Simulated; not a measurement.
```yaml
atoms:
  - { symbol: Al, position_ang: [-1.8681, 1.1581, -0.1384] }
  - { symbol: N, position_ang: [-0.4049, -0.5086, -0.2833] }
  - { symbol: C, position_ang: [0.7161, -0.3017, 0.6423] }
  - { symbol: H, position_ang: [-0.0715, -0.4969, -1.2428] }
  - { symbol: Cl, position_ang: [-0.5115, 2.2509, -1.5132] }
  - { symbol: H, position_ang: [-0.8474, -1.4060, -0.1151] }
  - { symbol: H, position_ang: [1.2083, 0.6361, 0.3847] }
  - { symbol: H, position_ang: [0.3312, -0.2199, 1.6606] }
  - { symbol: H, position_ang: [1.4478, -1.1117, 0.6052] }
```

The product side of a reaction path; geometry: PBE0-D4/def2-TZVP.

All numbers below come from an electronic-structure code, RKS PBE0-D4/def2-TZVPP.

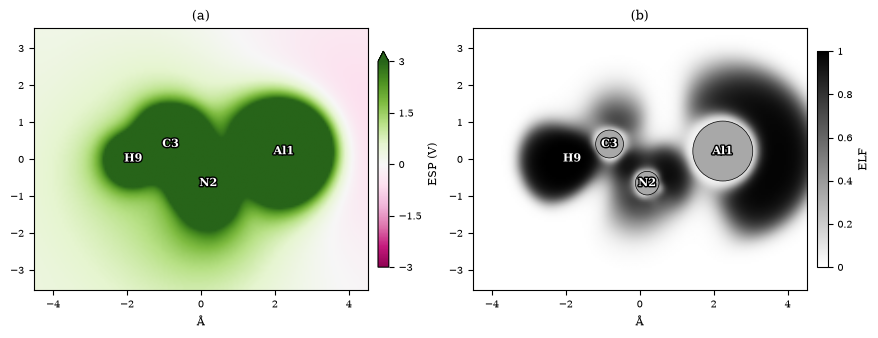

CH₅AlClN. (a) molecular electrostatic potential; (b) electron localisation function on the plane of atoms Al1, N2 and C3. Grey discs cover the atomic cores in the ELF map.

Question: Interpret the plot.

Answer: The section cuts through Al, N, C and H sites.
C–N (1.47 Å): the ELF peaks at about 0.90 between the atoms (localised, covalent bonding).
Al–N (2.22 Å): the ELF peaks at about 0.95 in the valence shell of N, 0.6 Å from its nucleus, and is about 0.70 at the midpoint.
C–H (1.09 Å): the ELF climbs to about 1 towards the hydrogen, as it does in any bond to H: a covalent bond by its length.
Outside the dense part of the molecule the potential is most negative (−0.6 V) near Cl5, which lies off the plane.

The PBE0-D4/def2-TZVPP run behind this (9 atoms in its input) took 4.8 s on 4 threads of Intel Xeon at 2.5 GHz. Command: `dft run in.yaml --threads 4 --pin off --events-out ev --progress --plain --max-ram 9574MiB`. The host was shared, and the program was a development build.
